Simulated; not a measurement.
# Be on the B site in BAs: how the atoms around it move

Be on the B site in BAs, a crystal with space group F4̄3m: charge state +1, in a supercell of 54 atoms. The atoms were relaxed with r²SCAN.

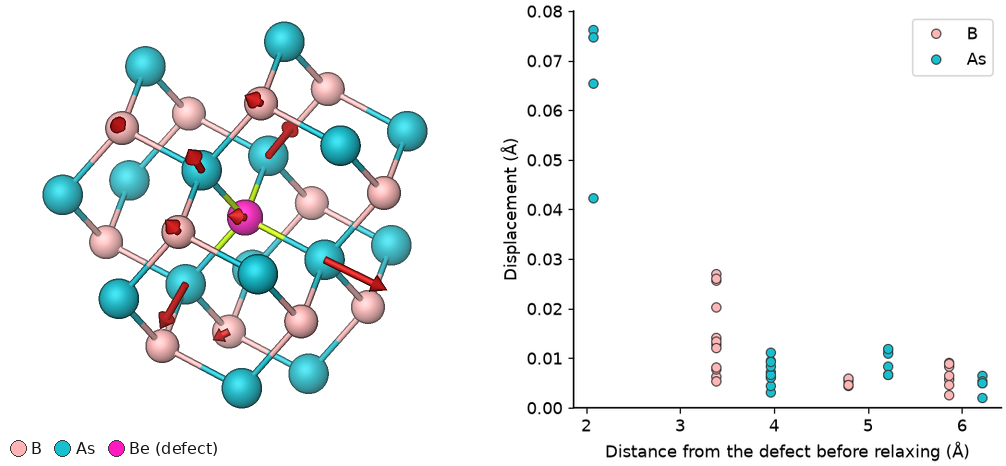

Left: the surroundings of the defect before relaxing, with arrows 20 times as long as the displacements. Right: how far each other atom moves.

The nearest neighbours of the Be atom are four As. Their distance from it grows from 2.07 to 2.13 Å on average. They don't all do so alike: afterwards they lie between 2.09 and 2.16 Å away. The largest displacement of another atom is 0.08 Å; beyond 5.1 Å, half the shortest distance between a defect and its periodic image, no atom moves by more than 0.02 Å.

Cost of the run (relaxation of atoms, r2SCAN, BeB26As27, 54 atoms, charge +1, k-mesh 2×2×2, cutoff 500 eV): 5.2 min of wall time on 4 threads of Arm Neoverse V1, shared host.
